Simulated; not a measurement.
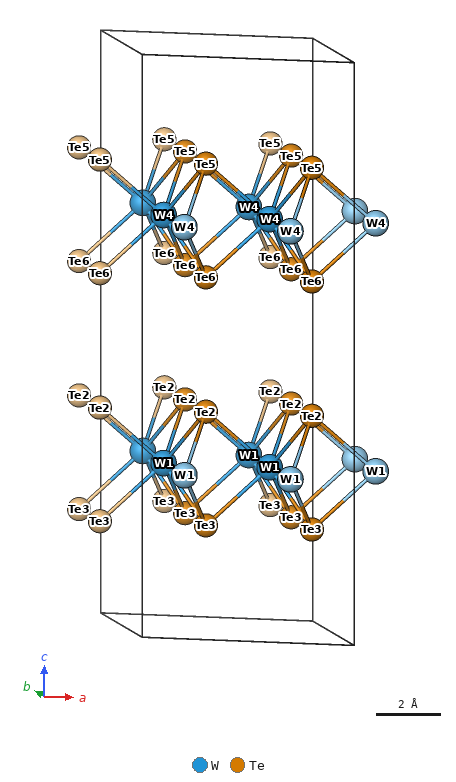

The input geometry (ball-and-stick view of the 2 × 2 repeat of the cell, with the vacuum cut short, seen slightly off an axis; neighbours outside the cell are drawn fainter; atoms are numbered from 1 in the order of the input). Near neighbours in the crystal (not all of them lie inside the picture): W has 6 Te at 2.72 Å; Te has 3 W at 2.72 Å.

## Run report: WTe₂, Wannier-function calculation

The run: Wannier-function calculation of WTe₂ (slab, 6 atoms in the cell). Method and program: DFT, PBE, plane waves, PAW.

The geometry comes from this level: r2scan-rvv10.

Input:
```yaml
crystal:
  lattice:
    - [3.5363345991, 0.0, 0.0]
    - [-1.7681672995, 3.0625555991, 0.0]
    - [0.0, 0.0, 45.8634115184]
  atoms:
    - { symbol: W, position: [0.3333333333, 0.6666666667, 0.2196247889] }
    - { symbol: Te, position: [0.6666666667, 0.3333333333, 0.2588855481] }
    - { symbol: Te, position: [0.6666666667, 0.3333333333, 0.180406657] }
    - { symbol: W, position: [0.3333333333, 0.6666666667, 0.3908836551] }
    - { symbol: Te, position: [0.6666666667, 0.3333333333, 0.430101787] }
    - { symbol: Te, position: [0.6666666667, 0.3333333333, 0.3516228959] }
  periodic: [true, true, false]
kpoints:
  mp_grid: { grid: [6, 6, 1] }
  band_path:
    path:
      - [0, 0, 0]
      - [0.5, 0, 0]
      - [0.3333333333333, 0.3333333333333, 0]
      - [0, 0, 0]
    npoints: 10
hamiltonian:
  xc: pbe
scf:
  occupations: { method: fixed }
  n_extra_bands: 24
output:
  forces: false
  stress: false
  eigenvalues: true
  wannier:
    kmesh: [6, 6, 1]
    projections:
      - { species: W, l: s, shell: 6 }
      - { species: W, l: p, shell: 6 }
      - { species: Te, l: s, shell: 5 }
      - { species: Te, l: p, shell: 5 }
    minimise: true
    write_hr: true
    conv_tol: 1.0e-08
    max_iter: 3
    disentanglement: { window: [-30.68, 12.39], frozen_window: [-12.68, -2.11] }
```

Machine: 4 threads of Arm Neoverse V1, 24 GiB of memory available, shared host.

Launched with:
```bash
dft run input.yaml --threads 4 --pin off --max-ram 5529MiB --backend cpu --events-out ev --progress --plain --runs-dir out
```

The program's output:
```
Error: invalid value for `output.wannier.max_iter`: must be ≥ 5; got 3
```

Outcome:

| quantity | value |
| --- | --- |
| outcome | refused by the program |

Diagnosis:

Some settings of this run were drawn to be unusual or wrong. The program refused the input: “invalid value for `output.wannier.max_iter`: must be ≥ 5; got 3”

The run behind this (6 atoms in its input) lasted 0.1 s of wall time on 4 threads of Arm Neoverse V1. The machine was shared, and the program was a development build.
